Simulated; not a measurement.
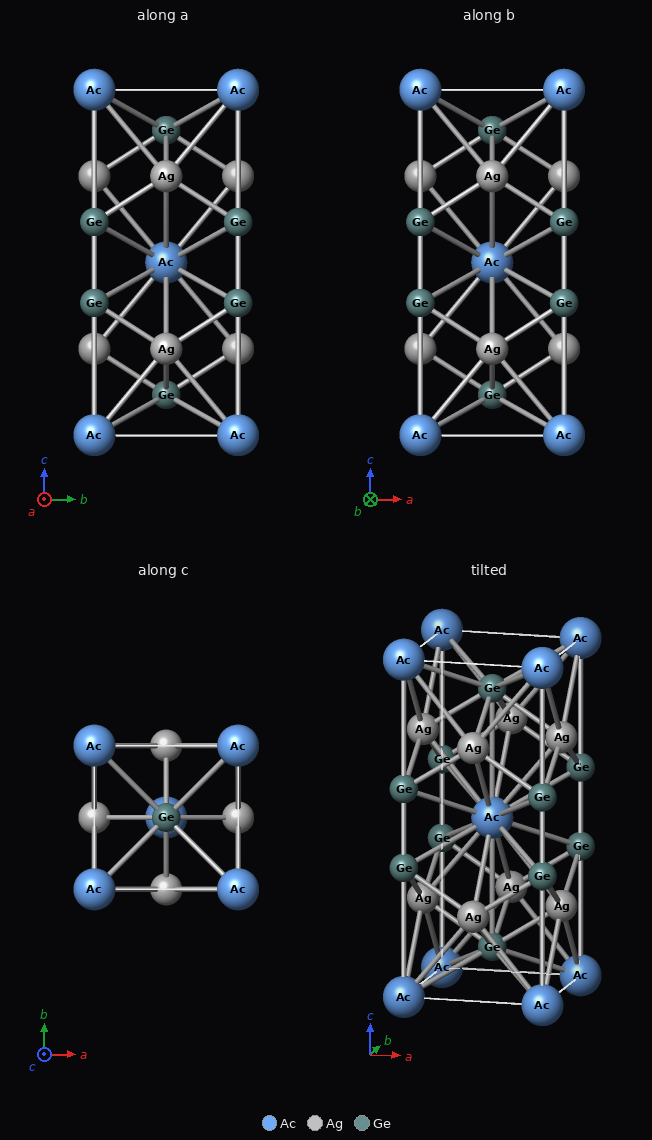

The figure gives a ball-and-stick picture of the atoms, viewed along the a axis, along the b axis, along the c axis and slightly off an axis. The parallelepiped is the conventional unit cell.

Lattice parameters: a = 4.521 Å, b = 4.521 Å, c = 10.864 Å, α = 90.00°, β = 90.00°, γ = 90.00°. Put a along x and b in the xy plane.

Give the atomic positions as a POSCAR file, with free fractional coordinates to two decimals.

```
Ac Ag Ge
1.0
     4.521    0.000    0.000
     0.000    4.521    0.000
     0.000    0.000   10.864
Ac Ag Ge
2 4 4
Direct
  0.00 0.00 0.00
  0.50 0.50 0.50
  0.00 0.50 0.25
  0.50 0.00 0.25
  0.50 0.00 0.75
  0.00 0.50 0.75
  0.00 0.00 0.38
  0.50 0.50 0.12
  0.50 0.50 0.88
  0.00 0.00 0.62
```

The model was built from a structure type filled with these elements by a generator (whether the compound takes this form wasn't checked). It was relaxed with DFT PBEsol, scalar-relativistic, plane waves, PAW under a constraint or pressure on the cell, so some stress remains.

Time and hardware: the PBEsol fixed-volume relaxation behind this (5 atoms in its input) took 18 s on 8 threads of Arm Neoverse N1, with a peak memory of 1.2 GiB. The host was shared, so the time is rough. The program was a development build.
